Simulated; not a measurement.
**1T-BiTeI monolayer in a perpendicular field**

What dipole does a perpendicular field induce in the 1T-BiTeI monolayer, and does the gap follow? A positive field points along +c.

Main program and level: unnamed code; plane-wave DFT, LDA, built-in PAW, in the first sound run; inputs show where later runs differ.

### 1. Starting point

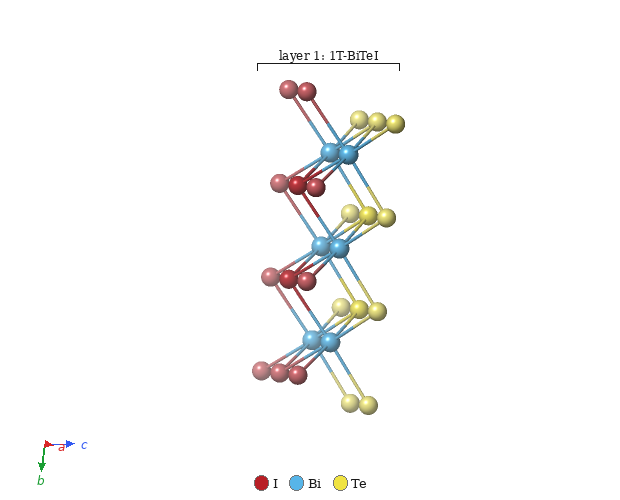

The cell as given, from the side, with the c axis across the page (iodine red, bismuth blue, tellurium yellow). 1×2×1 cells are drawn. Some periodic images of atoms are drawn too.

The cell holds 3 atoms: 1 I, 1 Bi and 1 Te. Its edges and angles: a = 4.377 Å, b = 4.377 Å, c = 21.226 Å, α = 90.0°, β = 90.0°, γ = 120.0°. Vacuum lies along c.

### 2. Relaxation

The starting cell is a guess, so the in-plane lattice and the atoms are relaxed first, with the slab cut off from its images along the normal. The program lengthens the vector along the normal by itself, so c and the volume that it reports differ from the typed ones.

The input, input.yaml:

```yaml
crystal:
  lattice:
    - [4.37725, 0.0, 0.0]
    - [-2.188625, 3.7908096987, 0.0]
    - [0.0, 0.0, 21.2256481386]
  atoms:
    - { symbol: I, position: [0.6666666667, 0.3333333333, 0.4240153206] }
    - { symbol: Bi, position: [0.0, 0.0, 0.5034033592] }
    - { symbol: Te, position: [0.3333333333, 0.6666666667, 0.5759846794] }
  periodic: [true, true, false]
kpoints:
  mp_grid: { grid: [12, 12, 1] }
hamiltonian:
  xc: lda
scf:
  occupations: { method: fermi_dirac, width: 0.05 }
  convergence: { dr2_threshold: 1.0e-09 }
relax:
  f_tol: 0.004
  max_steps: 90
  cell: {}
output:
  write_potential: true
  write_density: true
  volumetric_format: npy
```

On the command line:

```bash
$ dft run input.yaml --threads 4 --pin off --max-ram 6144MiB --backend cpu --events-out ev --progress --plain --runs-dir out
```

Numbers of over 12 decimals in the logs are rounded to 6 here.

Output:

```text
Warning: crystal.periodic: the lattice vector that does not repeat stood 0.000° off the slab's normal, 21.226 Å along it as the deck builds it. The run solves the slab on a vector along the normal, 30.251 Å long, with every atom where it was (on the deck's vector they left 18.00 Å outside them, and the widest stretch free of ions among them is 1.69 Å). A fractional position that the run reports is one of the run's ce [...]
Warning: relax.cell: scf.convergence.dr2_threshold = 1e-9 eV is looser than the 1.71509162445e-10 eV advised for a relaxation that steers and ends on the stress (1e-10 eV for each atom of the cell: 3, times the square of relax.cell.stress_2d_tol = 0.05 N/m over 13.2 Å (the atoms' height at the walk's start and 5 Å past either face), 3.781e-2 GPa, over a crystal's default 0.05). What an SCF threshold leaves in a stress goes as its square root, and in the free energy as the threshold itself, and one threshold admits the most on a small cell: [figures from the program's tests cut] Set scf.convergence.dr2_threshold to 1.71509162445e-10 eV or tighter. [rest of the remark cut]
crystal.periodic: the lattice vector that does not repeat stood 0.000° off the slab's normal, 21.226 Å along it as the deck builds it. The run solves the slab on a vector along the normal, 30.251 Å long, with every atom where it was (on the deck's vector they left 18.00 Å outside them, and the widest stretch free of ions among them is 1.69 Å). A fractional position that the run reports is one of the run's cell, which [...]
Engine: dft, aarch64-unknown-linux-gnu
Pseudopotentials: kind: paw
Pseudopotential: I, paw, valence charge 17, recommended cutoff 420 eV (normal), I.paw
Pseudopotential: Bi, paw, valence charge 15, recommended cutoff 420 eV (normal), Bi.paw
Pseudopotential: Te, paw, valence charge 16, recommended cutoff 420 eV (normal), Te.paw
Functional definition: SPW92
  exchange = slater_x
  correlation = pw_c
Crystal: 3 atoms, lattice volume = 501.969 Å³
Basis set: ecut = 420 eV, 9875 PW (Γ)
Bands: 29, of which v1, the nominal top of the filled ones, is band 24 counted from 1 (23 counted from 0)
Symmetry: 6 space group operations
Space group: P3m1 (ITA 156), of the structure as read, at distance tolerance 7.9e-5 Å
k-points: 19 of 144 (time reversal used)
Non-local potential: I, projectors of the file, l = 0: 2, l = 1: 2, l = 2: 2, l = 3: 2
Non-local potential: Bi, projectors of the file, l = 0: 2, l = 1: 2, l = 2: 2, l = 3: 2
Non-local potential: Te, projectors of the file, l = 0: 2, l = 1: 2, l = 2: 2, l = 3: 2
PAW form: soft (Blöchl's): semilocal exchange-correlation on the pseudo side does not see the compensation charge
PAW frozen core: I, regenerated for the run's functional, and the local potential with it (the file was generated under x = pbe(κ = 0.804, μ = 0.219515), c = pbe(β = 0.066725))
PAW frozen core: Bi, regenerated for the run's functional, and the local potential with it (the file was generated under x = pbe(κ = 0.804, μ = 0.219515), c = pbe(β = 0.066725))
PAW frozen core: Te, regenerated for the run's functional, and the local potential with it (the file was generated under x = pbe(κ = 0.804, μ = 0.219515), c = pbe(β = 0.066725))
PAW one-centre angular grid: I, 590 points (default); XC on 64 Gauss nodes
PAW one-centre angular grid: Bi, 590 points (default); XC on 64 Gauss nodes
PAW one-centre angular grid: Te, 590 points (default); XC on 64 Gauss nodes
Initial density: superposition of atomic densities (neutral atoms: chi_scale 0, normalization atom), corrected by the library's trained network
Initial wavefunctions: pseudopotential atomic-orbital guess
Functional: x = slater, c = lda
SCF iter   1: F=—  HF=-26269.463427 eV  |F-HF|=—  |Δ(HF+E_count)|=         —  Δρ=2.40e-3  dr2=2.23e-1  ethr=1.77e-3  ⟨swp⟩=16.9  Hψ=4244  notcnv=0
preconditioner: auto → Resta (q_TF=auto, 1.845 Å⁻¹)  ε∞=1.6  [insulator: Δε(μ)=1.036 eV  Ē_g=9.219 eV  σ=0.050 eV  W_gap=1.00  n_scr=58 (ndim 8)  ℏωp=7.0 eV  f_vac=0.764  D(μ)=0.00/eV (n_scr^D=0)  ε∞_Penn≈1.6  vacuum switching on, ρ_ref=6.2e-3 e/Å³]
SCF iter   2: F=—  HF=-26269.548980 eV  |F-HF|=—  |Δ(HF+E_count)|=   8.56e-2  Δρ=4.04e-3  dr2=1.21e0  ethr=4.64e-4  ⟨swp⟩=5.8  Hψ=1379  notcnv=0  defer=15  recentre
SCF iter   3: F=—  HF=-26269.440620 eV  |F-HF|=—  |Δ(HF+E_count)|=   1.08e-1  Δρ=1.39e-3  dr2=2.93e-2  ethr=4.64e-4  ⟨swp⟩=4.9  Hψ=1151  notcnv=0  defer=15
SCF iter   4: F=—  HF=-26269.437762 eV  |F-HF|=—  |Δ(HF+E_count)|=   2.86e-3  Δρ=4.84e-4  dr2=9.64e-4  ethr=6.11e-5  ⟨swp⟩=2.7  Hψ=856  notcnv=0  defer=15
SCF iter   5: F=—  HF=-26269.437908 eV  |F-HF|=—  |Δ(HF+E_count)|=   1.46e-4  Δρ=1.56e-4  dr2=1.11e-4  ethr=2.01e-6  ⟨swp⟩=3.4  Hψ=1153  notcnv=0  defer=15
SCF iter   6: F=—  HF=-26269.437925 eV  |F-HF|=—  |Δ(HF+E_count)|=   1.73e-5  Δρ=3.88e-5  dr2=8.44e-6  ethr=2.32e-7  ⟨swp⟩=2.2  Hψ=934  notcnv=0  defer=15
SCF iter   7: F=—  HF=-26269.437925 eV  |F-HF|=—  |Δ(HF+E_count)|=   3.56e-7  Δρ=9.98e-6  dr2=6.45e-7  ethr=1.76e-8  ⟨swp⟩=3.5  Hψ=1089  notcnv=0  defer=15
SCF iter   8: F=—  HF=-26269.438056 eV  |F-HF|=—  |Δ(HF+E_count)|=   1.31e-4  Δρ=3.47e-6  dr2=7.47e-8  ethr=1.34e-9  ⟨swp⟩=2.6  Hψ=945  notcnv=0  defer=15
SCF iter   9: F=—  HF=-26269.438056 eV  |F-HF|=—  |Δ(HF+E_count)|=   3.25e-8  Δρ=8.38e-7  dr2=3.38e-9  ethr=1.56e-10  ⟨swp⟩=3.2  Hψ=1080  notcnv=0  defer=15
SCF iter  10: F=-26269.438056 eV  HF=-26269.438056 eV  |F-HF|=9.82e-11  |Δ(HF+E_count)|=   3.79e-9  Δρ=2.38e-7  dr2=4.82e-10  ethr=2.08e-12  ⟨swp⟩=12.4  Hψ=4348  notcnv=0
SCF 1 converged in 10 iterations: F = -26269.438056 eV  dr2 = 4.82e-10
  greatest PAW one-centre occupation: 1.000 electrons in one spin orbital (limit 2), on the I atom at site 0 (counted from 0), in its partial waves of l = 2
relax step   1: F+E_penalty+E_count = -26269.43805593 eV  Δ(F+E_penalty+E_count) = +0.000e0 eV  max|allowed force component| = 1.453e0 eV/Å  Δτ_max = 0.0000 Å  P = +2.223 N/m  Ω = 501.969 Å³  fix = [c, alpha, beta]  reactions: c +0.000 N/m  (10 SCF iters, accepted)
Crystal: 3 atoms, lattice volume = 504.848 Å³
Basis set: ecut = 420 eV, 9935 PW (Γ)
Initial density: handed on by an earlier stage of this run
Initial wavefunctions: those handed on with the density
iter 1 solved again at ethr=2.86e-4 eV; its pass at ethr=3.10e-3 eV (dr2=1.37e-1 eV) is discarded
SCF iter   1: F=—  HF=-26269.708862 eV  |F-HF|=—  |Δ(HF+E_count)|=         —  Δρ=2.49e-3  dr2=1.53e-1  ethr=2.86e-4  ⟨swp⟩=2.0  Hψ=3939  notcnv=0
[...]
SCF iter   6: F=—  HF=-26269.696238 eV  |F-HF|=—  |Δ(HF+E_count)|=   5.34e-6  Δρ=1.52e-5  dr2=1.74e-6  ethr=4.33e-8  ⟨swp⟩=2.5  Hψ=1049  notcnv=0  defer=10
SCF iter   7: F=—  HF=-26269.696366 eV  |F-HF|=—  |Δ(HF+E_count)|=   1.28e-4  Δρ=4.99e-6  dr2=3.13e-7  ethr=3.63e-9  ⟨swp⟩=2.9  Hψ=1174  notcnv=0  defer=10
SCF iter   8: F=—  HF=-26269.696366 eV  |F-HF|=—  |Δ(HF+E_count)|=   6.10e-8  Δρ=1.17e-6  dr2=1.51e-8  ethr=6.52e-10  ⟨swp⟩=3.0  Hψ=967  notcnv=0  defer=10
SCF iter   9: F=—  HF=-26269.696366 eV  |F-HF|=—  |Δ(HF+E_count)|=  7.28e-11  Δρ=3.16e-7  dr2=1.36e-9  ethr=3.15e-11  ⟨swp⟩=2.2  Hψ=1014  notcnv=0  defer=10
SCF iter  10: F=-26269.696366 eV  HF=-26269.696366 eV  |F-HF|=0.00e0  |Δ(HF+E_count)|=  1.71e-10  Δρ=8.52e-8  dr2=5.13e-11  ethr=2.08e-12  ⟨swp⟩=11.7  Hψ=3818  notcnv=0
SCF 3 converged in 10 iterations: F = -26269.696366 eV  dr2 = 5.13e-11
relax step   3: F+E_penalty+E_count = -26269.69636579 eV  Δ(F+E_penalty+E_count) = -7.791e-3 eV  max|allowed force component| = 1.818e-1 eV/Å  Δτ_max = 0.0615 Å  P = -0.874 N/m  Ω = 503.291 Å³  energy of the carried Pulay correction = -5.689e-5 eV  fix = [c, alpha, beta]  reactions: c -0.000 N/m  (10 SCF iters, accepted)
[...]
relax step   4: F+E_penalty+E_count = -26269.71267323 eV  Δ(F+E_penalty+E_count) = -1.631e-2 eV  max|allowed force component| = 4.537e-2 eV/Å  Δτ_max = 0.0274 Å  P = -0.535 N/m  Ω = 492.842 Å³  energy of the carried Pulay correction = +3.999e-4 eV  fix = [c, alpha, beta]  reactions: c -0.000 N/m  (9 SCF iters, accepted)
[...]
relax step   5: F+E_penalty+E_count = -26269.71912983 eV  Δ(F+E_penalty+E_count) = -6.457e-3 eV  max|allowed force component| = 5.110e-2 eV/Å  Δτ_max = 0.0227 Å  P = -0.034 N/m  Ω = 481.004 Å³  energy of the carried Pulay correction = +9.373e-4 eV  fix = [c, alpha, beta]  reactions: c -0.000 N/m  (9 SCF iters, accepted)
[...]
relax step   6: F+E_penalty+E_count = -26269.71927912 eV  Δ(F+E_penalty+E_count) = -1.493e-4 eV  max|allowed force component| = 4.569e-3 eV/Å  Δτ_max = 0.0030 Å  P = -0.002 N/m  Ω = 480.714 Å³  energy of the carried Pulay correction = +9.507e-4 eV  fix = [c, alpha, beta]  reactions: c -0.000 N/m  (8 SCF iters, accepted)
[...]
relax step   7: F+E_penalty+E_count = -26269.71928026 eV  Δ(F+E_penalty+E_count) = -1.144e-6 eV  max|allowed force component| = 7.850e-6 eV/Å  Δτ_max = 0.0003 Å  P = -0.000 N/m  Ω = 480.712 Å³  energy of the carried Pulay correction = +9.508e-4 eV  fix = [c, alpha, beta]  reactions: c -0.000 N/m  (5 SCF iters, accepted)
Initial wavefunctions: pseudopotential atomic-orbital guess (no wavefunctions were taken with the density)
iter 1 solved again at ethr=2.05e-6 eV; its pass at ethr=3.10e-3 eV (dr2=9.86e-4 eV) is discarded
SCF iter   1: F=—  HF=-26269.718456 eV  |F-HF|=—  |Δ(HF+E_count)|=         —  Δρ=2.31e-5  dr2=4.64e-7  ethr=2.05e-6  ⟨swp⟩=5.2  Hψ=5756  notcnv=0
eigensolver tolerance schedule: the retry pair's looser diagonalisation over-reported the residual by 2126.77 of it (diagonalisation noise at an unbounded share of the residual, at the tolerance the schedule requests for it); recorded, not acted on — ethr = c·dr2/N_el stays at c = 1.0e-1
SCF iter   2: F=—  HF=-26269.718377 eV  |F-HF|=—  |Δ(HF+E_count)|=   7.96e-5  Δρ=1.09e-5  dr2=1.02e-7  ethr=9.66e-10  ⟨swp⟩=5.3  Hψ=1867  notcnv=0
SCF iter   3: F=—  HF=-26269.718377 eV  |F-HF|=—  |Δ(HF+E_count)|=   2.41e-8  Δρ=2.55e-6  dr2=1.83e-7  ethr=2.13e-10  ⟨swp⟩=2.5  Hψ=1028  notcnv=0
SCF iter   4: F=—  HF=-26269.718377 eV  |F-HF|=—  |Δ(HF+E_count)|=   1.16e-8  Δρ=2.35e-6  dr2=3.46e-7  ethr=2.13e-10  ⟨swp⟩=3.8  Hψ=988  notcnv=0
SCF iter   5: F=—  HF=-26269.718377 eV  |F-HF|=—  |Δ(HF+E_count)|=   2.57e-8  Δρ=8.00e-7  dr2=2.03e-8  ethr=2.13e-10  ⟨swp⟩=1.5  Hψ=594  notcnv=0
SCF iter   6: F=-26269.718377 eV  HF=-26269.718377 eV  |F-HF|=4.80e-10  |Δ(HF+E_count)|=   1.36e-9  Δρ=2.32e-7  dr2=3.92e-10  ethr=2.08e-12  ⟨swp⟩=15.9  Hψ=4898  notcnv=0
SCF 8 converged in 6 iterations: F = -26269.718377 eV  dr2 = 3.92e-10
relax step   8: F+E_penalty+E_count = -26269.71837680 eV  Δ(F+E_penalty+E_count) = +9.035e-4 eV  max|allowed force component| = 1.134e-4 eV/Å  Δτ_max = 0.0000 Å  P = -0.002 N/m  Ω = 480.712 Å³  fix = [c, alpha, beta]  reactions: c -0.000 N/m  stress off target by 2.23e-3 N/m on what of the cell is left free  SCF on the basis re-selected at this cell (its energy is not comparable with the rows above)  (6 SCF iters)
basis re-selected at this cell: Δ(F+E_penalty+E_count) = +9.035e-4 eV, ΔP = -0.002 N/m vs the last step (what re-selecting the basis moved, of the pressure what is left beyond the Pulay correction that the steps carried, after the strain that the cell walked since its last selection, with what the two solves' SCF thresholds leave and, on support functions, any second-order correction that the steps lacked; it is no m [...]
WARN: The output density's exchange-correlation potential varies sharply where the density is thin. Do not read a vacuum level from v_tot or v_xc, or from such a field of the output density. On a cell that repeats whose density bears no net charge and no dipole along the vacuum's axis use v_es (v_loc + v_h of the components); under efield.dipole_correction with no amplitude use v_es + v_field, which holds any externa [...]
SCF converged after 6 iterations
Free energy (F): -26269.718377 eV
Harris-Foulkes:  -26269.718377 eV  (|F-HF|=4.80e-10)
Internal energy: -26269.718377 eV  (E = F + TS)
E sigma→0 (E₀):  -26269.718377 eV
Entropy (-TS):   -0.000000 eV (-0.000 meV/atom)
Fermi energy:    -5.056332 eV
--- Per-component energies (eV) ---
  E_band       = -1391.657126
  E_kinetic    = 674.216173
  E_local      = -79354.294697  (includes V_loc(G=0)·N_el)
  E_nonlocal   = 174.525556
  E_hartree    = 39291.344242
  E_xc         = -402.248534
  E_vxc        = -378.754862  (∫ρ·V_xc dr)
  E_paw        = -19521.782969  (= ΣΔE_a)
  E_vpaw       = -1090.037112  (= ΣTr[D̂ρ^β])
  E_aug_tail   = -0.000647  (compensation charges beyond the density's cutoff)
  E_ewald      = 32867.067508
  E_core_change = 1.454991  (= ΣΔE_core)
  E_smearing   = -0.000000  (= −TS)
  E_closure    = 0.000000  (closes the sum)
  Σ components = -26269.718377   (vs F -26269.718377, Δ=0.00e0)
--- Forces (eV/Å), atoms counted from 1 ---
  atom   1  I      0.00000000     0.00000000    -0.00017231
  atom   2  Bi     0.00000000     0.00000000    -0.00025610
  atom   3  Te     0.00000000     0.00000000    -0.00004411
  max |Σ_I F_I| component: 4.73e-4 eV/Å
--- 2D stress c σ (N/m, compression-positive) ---
       -0.002233       0.000000       0.000000
        0.000000      -0.002233       0.000000
        0.000000       0.000000      -0.000000
  P = ½ c Tr σ = -0.0022 N/m
--- Band table (eV; the first three rows and the last of 19) ---
  k-point 0: bands = [... 20 lower, -7.0069, -6.3879, -6.2886, -6.2886, -4.3624, -3.6053, -3.6053, -0.7622, ... 1 higher]
  k-point 1: bands = [... 20 lower, -7.1466, -6.7067, -6.2955, -6.0063, -4.0596, -3.5786, -3.4853, -0.6357, ... 1 higher]
  k-point 2: bands = [... 20 lower, -7.4560, -7.1113, -6.3513, -5.9180, -3.9231, -3.2080, -3.0144, -0.4859, ... 1 higher]
  k-point 18: bands = [... 20 lower, -9.1691, -7.2386, -7.0869, -6.5019, -3.0484, -2.5493, -2.1321, 0.8639, ... 1 higher]
  the weakly bound empty levels are not read free of the cell's end (no_gap_told)
--- Relaxed structure (7 steps of the walk, 7 accepted, 1 SCFs on fresh bases) ---
  F+E_penalty+E_count = -26269.71837680 eV   max|allowed force component| = 1.134e-4 eV/Å   (the final SCF, on the basis selected at the relaxed cell)
  cell:  # Å, volume = 480.7121 Å³
    - [4.283564, -6.934185498231889e-18, 0]
    - [-2.141782, 3.709675, 0]
    - [0, 0, 30.251296]
  atoms:
    - { symbol: I, position: [0.666667, 0.333333, 0.287927] }
    - { symbol: Bi, position: [0, 0, 0.355280] }
    - { symbol: Te, position: [0.333333, 0.666667, 0.411647] }
```

Run time: 63 s. Hardware: 4 threads of Arm Neoverse V2, shared host; peak memory 0.82 GiB.

The steps of the relaxation:

```csv
step,energy less that of the first step (eV),largest force component (eV/Å),volume (Å³)
1,0.0000,1.4531,501.97
2,-0.2505,0.2458,504.85
3,-0.2583,0.1818,503.29
4,-0.2746,0.0454,492.84
5,-0.2811,0.0511,481.00
6,-0.2812,0.0046,480.71
7,-0.2812,0.0000,480.71
8*,-0.2803,0.0001,480.71
```

Relaxation steps marked * repeat the geometry before them on a plane-wave basis chosen anew for their cell, so energy and pressure can jump there.

Forces are held to the 6 operations that the run works with; a distortion that breaks them can't arise in this run.

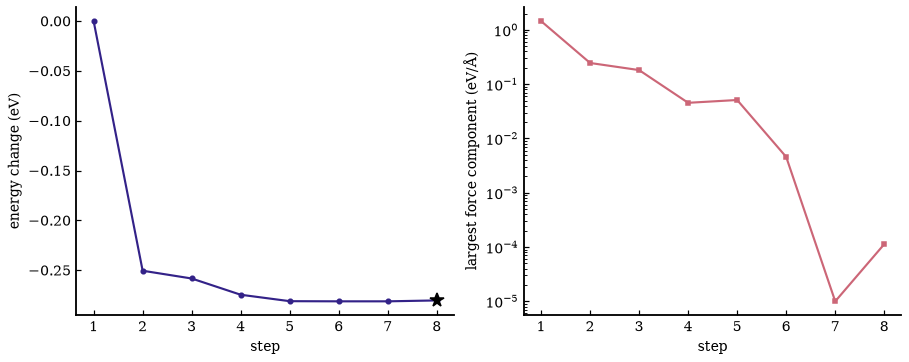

Energy and largest force along the relaxation. Stars mark steps on a basis chosen anew.

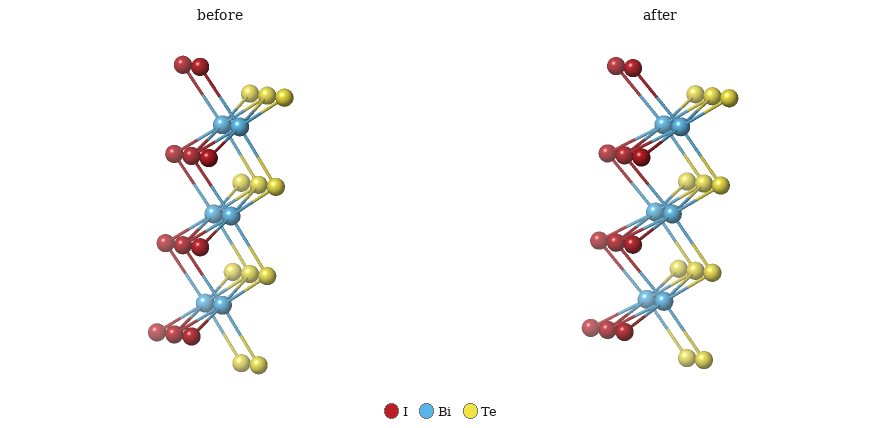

The structure before and after the relaxation, drawn at the same scale.

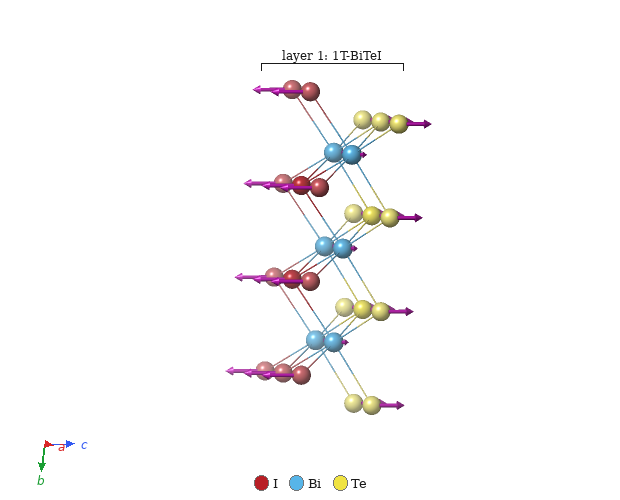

Displacements in the relaxation, exaggerated, measured against the changing cell; the longest in the cell stands for 0.29 Å. 1×2×1 cells are drawn. Some periodic images of atoms are drawn too.

```csv
cell as run,before,after,change
a (Å),4.377,4.284,-2.1 %
b (Å),4.377,4.284,-2.1 %
```

The atoms that moved most (Å, along periodic axes as changes of fractional coordinates times the final cell, across vacuum about the mean position):

```csv
atom,dx,dy,dz,length
I1,0.000,0.000,-0.290,0.290
Te3,0.000,0.000,0.227,0.227
Bi2,0.000,0.000,0.063,0.063
```

Final coordinates:

```
I Bi Te
1.0
     4.28356    0.00000    0.00000
    -2.14178    3.70967    0.00000
     0.00000    0.00000   30.25130
I Bi Te
1 1 1
Direct
  0.66667 0.33333 0.28793
  0.00000 0.00000 0.35528
  0.33333 0.66667 0.41165
```

The lattice constant a goes from 4.377 to 4.284 Å.

(Continued in part 2 of 3.)

[Logs are printed without paths, hosts, clocks, repeated set-up lines and the standing remarks that a program may print on its own settings, such as how far it seeks lower states.]

[Hosts, paths, dates, database ids (printed as entryN), source tags and the programs' standing remarks are cut or masked in the printed files.]

[Maps of the electrostatic potential energy from the program leave out the sawtooth potential of an applied field or a dipole correction, so their vacuum need not be flat; planar profiles and work functions include it.]
